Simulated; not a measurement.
```yaml
atoms:
  - { symbol: C, position_ang: [-1.1870, 0.1060, -0.5238] }
  - { symbol: N, position_ang: [-0.1279, -0.8072, -0.0711] }
  - { symbol: Si, position_ang: [1.3356, 0.0065, 1.1634] }
  - { symbol: F, position_ang: [0.2443, 1.1334, 1.6997] }
  - { symbol: Br, position_ang: [2.1955, 1.1461, -0.7015] }
  - { symbol: H, position_ang: [-0.7156, 0.9269, -1.0795] }
  - { symbol: H, position_ang: [-1.9173, -0.4067, -1.1667] }
  - { symbol: H, position_ang: [-1.6869, 0.5316, 0.3537] }
  - { symbol: H, position_ang: [0.3900, -1.1813, -0.8706] }
  - { symbol: H, position_ang: [-0.5270, -1.6108, 0.4193] }
```

These are results of RKS PBE0-D4/def2-SVP, not measurements.

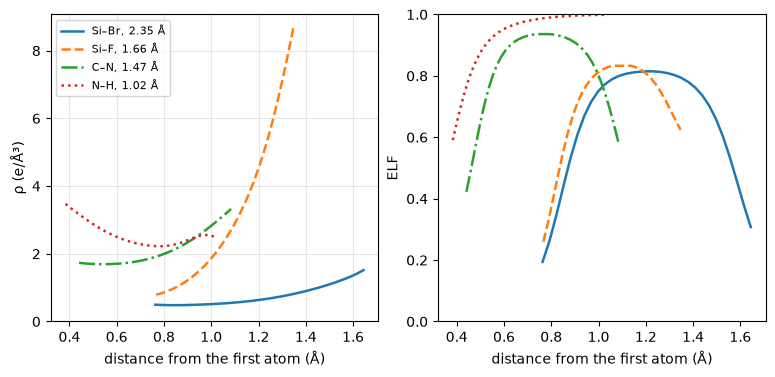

CH5BrFNSi. Total electron density and electron localisation function along straight lines between neighbouring atoms. The curves leave out the atomic cores.

> What can be read from the curves?

Si–Br (2.35 Å): ρ at the midpoint is about 0.61 e/Å³, with its minimum of 0.48 e/Å³ about 0.9 Å from Si; the ELF peaks at about 0.80 between the atoms; a polar covalent bond.
Si–F (1.66 Å): the density is about 0.94 e/Å³ at the midpoint; the ELF peaks at about 0.85 in the valence shell of F, 0.6 Å from its nucleus, and is about 0.50 at the midpoint.
C–N (1.47 Å): the density is about 1.9 e/Å³ at the midpoint; the ELF peaks at about 0.95 between the atoms: a covalent bond.
N–H (1.02 Å): ρ at the midpoint is about 2.8 e/Å³; the ELF climbs to about 1 towards the hydrogen, as it does in any bond to H (a covalent bond by its length).

Cost: the PBE0-D4/def2-SVP relaxation behind this (10 atoms in its input) needed 16 s of wall time on 2 threads of AMD EPYC 9R45 (Zen 5), with a peak memory of 0.32 GiB. Command: `dft run input.yaml --threads 2 --pin off --max-ram 3072MiB --backend cpu --events-out ev --progress --plain --runs-dir out`. The host was shared, and the program was a development build.
